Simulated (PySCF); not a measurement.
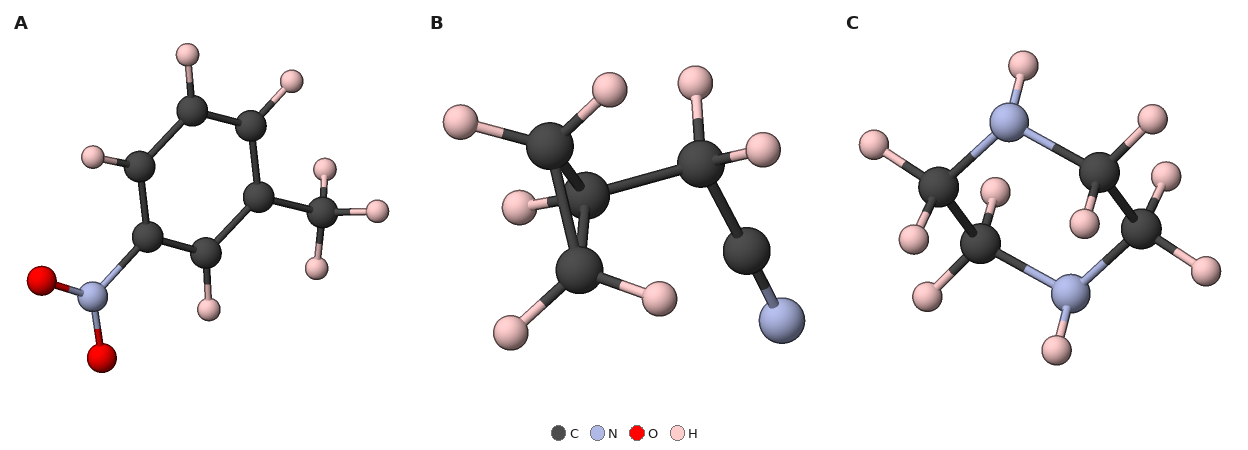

Source: calculation with PySCF.

```xyz
16
charge 0, multiplicity 1
C    -1.3442    0.3712   -0.2970
C    -0.3464    1.3421    0.3347
N     1.0352    1.0207    0.0200
C     1.3442   -0.3712    0.2970
C     0.3464   -1.3421   -0.3347
N    -1.0352   -1.0207   -0.0200
H    -1.3341    0.5106   -1.3951
H    -2.3736    0.5878    0.0347
H    -0.4609    1.3078    1.4352
H    -0.5560    2.3816    0.0313
H     1.2134    1.2182   -0.9638
H     2.3736   -0.5878   -0.0347
H     1.3341   -0.5106    1.3951
H     0.4609   -1.3078   -1.4352
H     0.5560   -2.3816   -0.0313
H    -1.2134   -1.2182    0.9638
```

**Which panel shows the molecule in this file?**

C. The file holds C4H10N2, `C1CNCCN1`.

Time and hardware: 3 timed runs behind this (inputs of 13 to 17 atoms) took 23 to 60 s of wall time each, on one thread of various AMD EPYC and Intel Xeon processors. The hosts were shared, so the times are rough.
